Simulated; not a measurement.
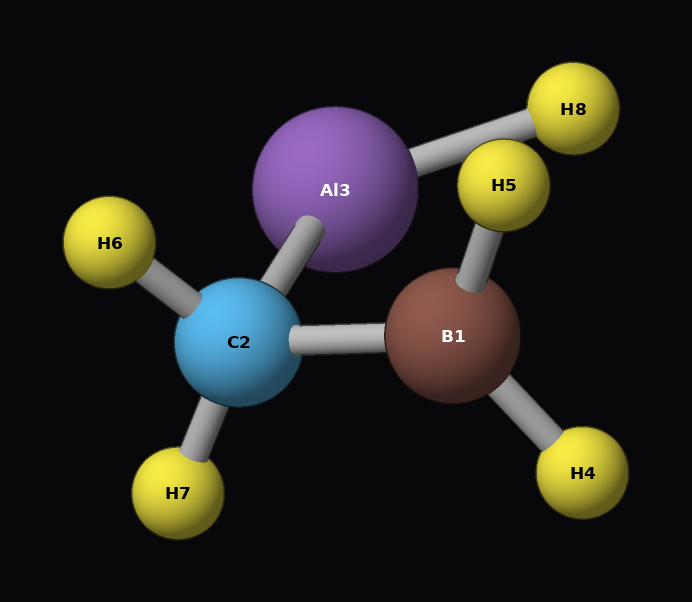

The questions are on Mulliken charges. Charge 0, doublet. The computed structure is the end point of a PBE-D4/def2-SVP optimisation. No frequency run is at hand to confirm it as a minimum. Method: UKS PBE-D4/def2-SVP.

Question: Which atom carries the highest charge (most positive or least negative)?

Answer: Al3 (0.33 e).

Question: And the lowest?

Answer: C2 (−0.25 e).

Give the Mulliken charges atom by atom.

| atom | value (e) |
| --- | --- |
| B1 | −0.13 |
| C2 | −0.25 |
| Al3 | 0.33 |
| H4 | 0.00 |
| H5 | 0.00 |
| H6 | 0.08 |
| H7 | 0.08 |
| H8 | −0.10 |

Mulliken values depend strongly on the basis set and can even reverse the polarity of a bond.

Cost: a run of the calculation behind this (8 atoms in its input) took 24 s of wall time on 2 threads of Arm Neoverse N1. The host was shared with other jobs. The program was a development build.
